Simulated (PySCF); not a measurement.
**C₅HO₅W (SMILES [H][W-](<-[C-]#[O+])(<-[C-]#[O+])(<-[C-]#[O+])(<-[C-]#[O+])<-[C-]#[O+]) (charge −1): density, localisation and related maps**

Input

```
{"job": {"kind": "uv", "xc": "PBE0", "basis": "def2-SVPD", "ip": false, "nstates": 10}, "charge": -1, "multiplicity": 1}
W      0.010395    -0.005369     0.119643
H     -0.006945    -0.016823     1.953835
C      0.016372    -0.004001    -1.899663
O      0.016428    -0.009014    -3.062169
C      2.052986     0.003845     0.280813
O      3.200958     0.008337     0.408412
C     -2.033975    -0.015088     0.259942
O     -3.182831    -0.019839     0.377248
C      0.001892     2.032050     0.326653
O     -0.003387     3.174149     0.498462
C      0.019808    -2.043731     0.312598
O      0.023779    -3.187265     0.475237
```

Run with:

```sh
OMP_NUM_THREADS=1 python probes_run.py task.json out
```

Geometry: PBE0-D3(BJ)/def2-SVP; core potentials replace the inner electrons of W.

These are results of PySCF 2.14.0, PBE0/def2-SVPD, SCF density, gas phase, scalar-relativistic core potentials on the heavy atoms, not measurements.

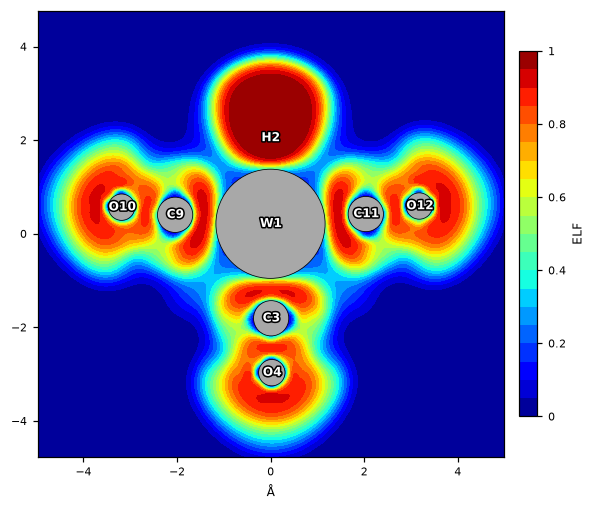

Figure 1. ELF on the plane of atoms H2, W1 and C9. Grey discs cover the atomic cores.

**Interpret the plot.**

Atoms in the plane: W, H, C and O.
C–O (1.16 Å): the ELF peaks at about 0.90 between the atoms: a multiple bond.
C–W (2.02 Å): the ELF peaks at about 0.90 in the valence shell of C, 0.6 Å from its nucleus, and drops to about 0.20 between the two atoms.
W–H (1.83 Å): the ELF climbs to about 1 towards the hydrogen.
The ELF also peaks beside O4, O10 and O12, away from the bonds: lone-pair regions.

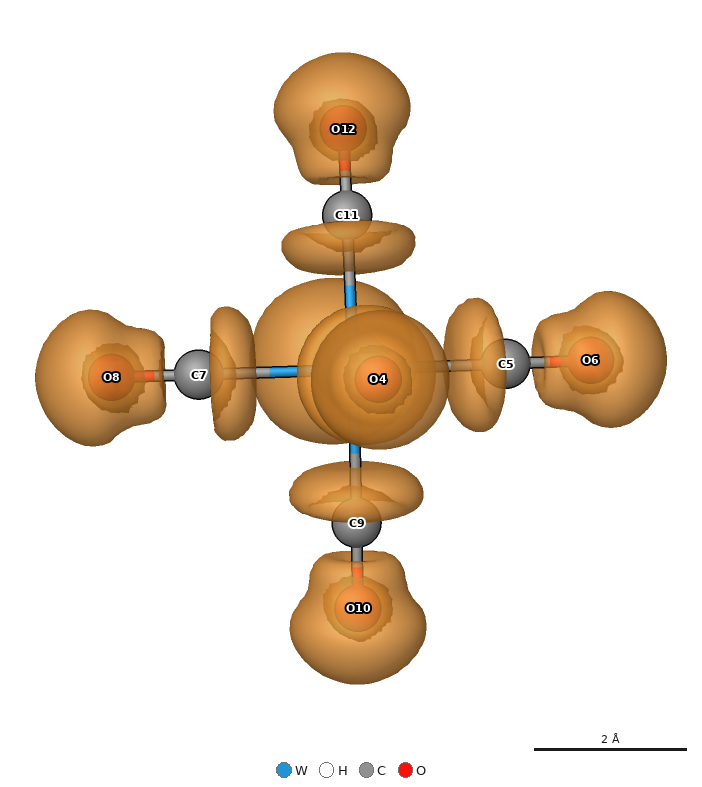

Figure 2. Isosurface of the electron localisation function at 0.75 (orange), seen across its widest extent. Only the valence region is drawn (cores and ρ < 0.01 e/Å³ removed).

**What do the ELF domains correspond to?**

The surface consists of one region around a hydrogen nucleus, five lobes of the valence shell of C pointing towards W (polar bonds) and five regions on O in which the atom's valence shell and bonds are merged.


C–O (1.15 Å): the ELF peaks at about 0.85 between the atoms; a multiple bond.

Timing: the TDDFT PBE0/def2-SVPD run behind this (12 atoms in its input) took 95 s (wall time) on one thread of Arm Neoverse V1, with a peak memory of 1.1 GiB. The host was shared, so the time is rough.
